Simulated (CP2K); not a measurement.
# KLi (Lithium Potassium) at PBE/DZVP-MOLOPT-SR-GTH (core potential)

Aim: the energy change on altering one bond length of KLi (Lithium Potassium) at PBE/DZVP-MOLOPT-SR-GTH (core potential), from 2 runs. 

The calculation is run with CP2K 2026.2.

2 further runs of the same task are left out: 2 set aside as unsound or not needed.

### 1 The molecule

KLi has 2 atoms, charge 0, and is taken as a singlet. SMILES: `[Li][K]`. Geometry: the measured bond length.

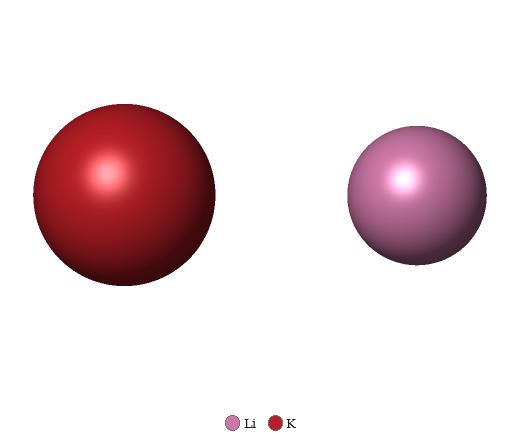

Viewed from a chosen angle; lithium pink, potassium red.

### 2 A single-point energy at PBE/DZVP-MOLOPT-SR-GTH (core potential)

File molecule.xyz:

```xyz
2

Li     0.000000     0.000000     0.000000
K      0.000000     0.000000     3.270000
```

File molecule.inp:

```
&FORCE_EVAL
  METHOD QUICKSTEP
  &DFT
    BASIS_SET_FILE_NAME BASIS_MOLOPT
    POTENTIAL_FILE_NAME GTH_POTENTIALS
    &QS
      METHOD GPW
      EPS_DEFAULT 1.0E-10
    &END QS
    &MGRID
      CUTOFF 400
      REL_CUTOFF 50
      NGRIDS 4
    &END MGRID
    &POISSON
      PERIODIC NONE
      POISSON_SOLVER MULTIPOLE
    &END POISSON
    &SCF
      SCF_GUESS ATOMIC
      EPS_SCF 1.0E-06
      MAX_SCF 30
      &OT
        MINIMIZER CG
        PRECONDITIONER FULL_SINGLE_INVERSE
      &END OT
      &OUTER_SCF
        EPS_SCF 1.0E-06
        MAX_SCF 5
      &END OUTER_SCF
    &END SCF
    &XC
      &XC_FUNCTIONAL PBE
      &END XC_FUNCTIONAL
    &END XC
    &PRINT
      &MOMENTS
        PERIODIC F
        REFERENCE COM
        MAX_MOMENT 1
      &END MOMENTS
      &MO_CUBES
        NLUMO 5
        NHOMO -1
        WRITE_CUBE F
      &END MO_CUBES
      &HIRSHFELD OFF
      &END HIRSHFELD
    &END PRINT
  &END DFT
  &SUBSYS
    &CELL
      ABC 9.4 9.4 12.7
      PERIODIC NONE
    &END CELL
    &TOPOLOGY
      COORD_FILE_NAME molecule.xyz
      COORD_FILE_FORMAT XYZ
      &CENTER_COORDINATES
      &END CENTER_COORDINATES
    &END TOPOLOGY
    &KIND Li
      BASIS_SET DZVP-MOLOPT-SR-GTH-q3
      POTENTIAL GTH-PBE-q3
    &END KIND
    &KIND K
      BASIS_SET DZVP-MOLOPT-SR-GTH-q9
      POTENTIAL GTH-PBE-q9
    &END KIND
  &END SUBSYS
&END FORCE_EVAL

&GLOBAL
  PROJECT molecule
  RUN_TYPE ENERGY
  PRINT_LEVEL MEDIUM
&END GLOBAL
```

Command:

```bash
OMP_NUM_THREADS=1 cp2k.psmp -i molecule.inp > molecule.out 2>&1
```

The log of the run, shortened:

```text
CP2K| version string:                                       CP2K version 2026.2
[...]
 GLOBAL| Method name                                                        CP2K
[...]
 GLOBAL| Run type                                                         ENERGY
[...]
 DFT| Spin restricted Kohn-Sham (RKS) calculation                            RKS
 DFT| Multiplicity                                                             1
[...]
 DFT| Charge                                                                   0
[...]
 FUNCTIONAL| PBE:
 QS| Method:                                                                 GPW
[...]
 QS| Density cutoff [a.u.]:                                                200.0
[...]
 QS| Relative density cutoff [a.u.]:                                        25.0
[...]
                             - Atoms:                                          2
[...]
                             - Spherical basis functions:                     20
[...]
 Number of electrons:                                                         12
[...]
     1 OT CG       0.80E-01    2.4     0.45992428       -34.9674512467 -3.50E+01
[...]
    30 OT CG       0.14E+00    2.5     0.00000075       -35.6644646340 -1.06E-11
  *** SCF run converged in    30 steps ***
[...]
  Overlap energy of the core charge distribution:               0.00000000000000
  Self energy of the core charge distribution:                -63.47132814912258
  Core Hamiltonian energy:                                     13.68972068304724
  Hartree energy:                                              20.17734574493403
  Exchange-correlation energy:                                 -6.06020291282049
  Total energy:                                               -35.66446463396179
[...]
                     Mulliken Population Analysis
 #  Atom  Element  Kind  Atomic population                           Net charge
       1     Li       1          3.121883                             -0.121883
       2     K        2          8.878117                              0.121883
 # Total charge                             12.000000                 -0.000000
[...]
  Dipole moment [Debye]
    X=  0.1388616E-04 Y= -0.2020900E-04 Z=  0.2907838E+01  Total=      2.9078383
[...]
 HOMO - LUMO gap [eV] :    1.209378
 ENERGY| Total FORCE_EVAL ( QS ) energy [hartree]            -35.664464633961792
[...]
```

Run time: 2 min. Hardware: 1 thread of Arm Neoverse N1, shared host; peak memory 0.92 GiB.

### 3 The distorted shape at the same level

File molecule.inp:

```
&global
   project_name molecule
   run_type ENERGY
   print_level MEDIUM
&end
&force_eval
   method QUICKSTEP
   &dft
      basis_set_file_name BASIS_MOLOPT
      potential_file_name GTH_POTENTIALS
      charge 0
      multiplicity 1
      &qs
         method GPW
         eps_default 1.0E-10
      &end
      # plane-wave cutoff in Ry
      &mgrid
         cutoff 400
         rel_cutoff 50
         ngrids 4
      &end
      &poisson
         periodic NONE
         poisson_solver MULTIPOLE
      &end
      # self-consistent field
      &scf
         scf_guess ATOMIC
         eps_scf 1.0E-06
         max_scf 50
         &ot ON
            minimizer DIIS
            preconditioner FULL_ALL
         &end
         &outer_scf
            eps_scf 1.0E-06
            max_scf 5
         &end
      &end
      &xc
         &xc_functional PBE
         &end
      &end
      &print
         &moments
            periodic F
            reference COM
            max_moment 1
         &end
         &mo_cubes
            nlumo 3
            nhomo -1
            write_cube F
         &end
         &hirshfeld OFF
         &end
      &end
   &end
   &subsys
      &cell
         abc [angstrom] 9.4 9.4 13.7
         periodic NONE
      &end
      &coord
         SCALED T
         Li   0.50000000   0.50000000   0.34485401
         K    0.50000000   0.50000000   0.65514599
      &end
      &kind Li
         basis_set DZVP-MOLOPT-SR-GTH-q3
         potential GTH-PBE-q3
      &end
      &kind K
         basis_set DZVP-MOLOPT-SR-GTH-q9
         potential GTH-PBE-q9
      &end
   &end
&end
```

Command:

```bash
OMP_NUM_THREADS=1 cp2k.psmp -i molecule.inp > molecule.out 2>&1
```

The log of the run, shortened:

```text
CP2K| version string:                                       CP2K version 2026.2
[...]
 GLOBAL| Method name                                                        CP2K
[...]
 GLOBAL| Run type                                                         ENERGY
[...]
 DFT| Spin restricted Kohn-Sham (RKS) calculation                            RKS
 DFT| Multiplicity                                                             1
[...]
 DFT| Charge                                                                   0
[...]
 FUNCTIONAL| PBE:
 QS| Method:                                                                 GPW
[...]
 QS| Density cutoff [a.u.]:                                                200.0
[...]
 QS| Relative density cutoff [a.u.]:                                        25.0
[...]
                             - Atoms:                                          2
[...]
                             - Spherical basis functions:                     20
[...]
 Number of electrons:                                                         12
[...]
     1 OT DIIS     0.15E+00    2.8     0.53417080       -34.7669626935 -3.48E+01
[...]
     8 OT DIIS     0.15E+00    2.9     0.00000028       -35.6572544013 -2.06E-11
  *** SCF run converged in     8 steps ***
[...]
  Overlap energy of the core charge distribution:               0.00000000000000
  Self energy of the core charge distribution:                -63.47132814912258
  Core Hamiltonian energy:                                     13.63395202248349
  Hartree energy:                                              20.21177961240182
  Exchange-correlation energy:                                 -6.03165788705554
  Total energy:                                               -35.65725440129280
[...]
                     Mulliken Population Analysis
 #  Atom  Element  Kind  Atomic population                           Net charge
       1     Li       1          3.153738                             -0.153738
       2     K        2          8.846262                              0.153738
 # Total charge                             12.000000                  0.000000
[...]
  Dipole moment [Debye]
    X=  0.5929488E-07 Y= -0.4512647E-07 Z=  0.3690777E+01  Total=      3.6907775
[...]
 HOMO - LUMO gap [eV] :    0.782761
 ENERGY| Total FORCE_EVAL ( QS ) energy [hartree]            -35.657254401292803
[...]
```

It took 2.8 min on 1 thread of Arm Neoverse N1, shared host; peak memory 1 GiB.

### 4 Summary of results

Level: PBE/DZVP-MOLOPT-SR-GTH (core potential).

| quantity | value |
| --- | --- |
| first shape: total energy | -35.66446 Eh |
| first shape: dipole moment | 2.91 D |
| first shape: HOMO energy | -2.65 eV |
| first shape: LUMO energy | -1.44 eV |
| first shape: HOMO–LUMO gap | 1.21 eV |
| distorted shape: total energy | -35.65725 Eh |
| distorted shape: dipole moment | 3.69 D |
| distorted shape: HOMO energy | -2.54 eV |
| distorted shape: LUMO energy | -1.76 eV |
| distorted shape: HOMO–LUMO gap | 0.78 eV |
| energy change with the Li1–K2 bond stretched from 3.270 to 4.251 Å | 0.196 eV |

What this shows: With the Li1–K2 bond stretched from 3.270 to 4.251 Å the energy rises by 0.20 eV (4.5 kcal/mol). The first shape isn't relaxed at this level, so the change isn't measured from a minimum.
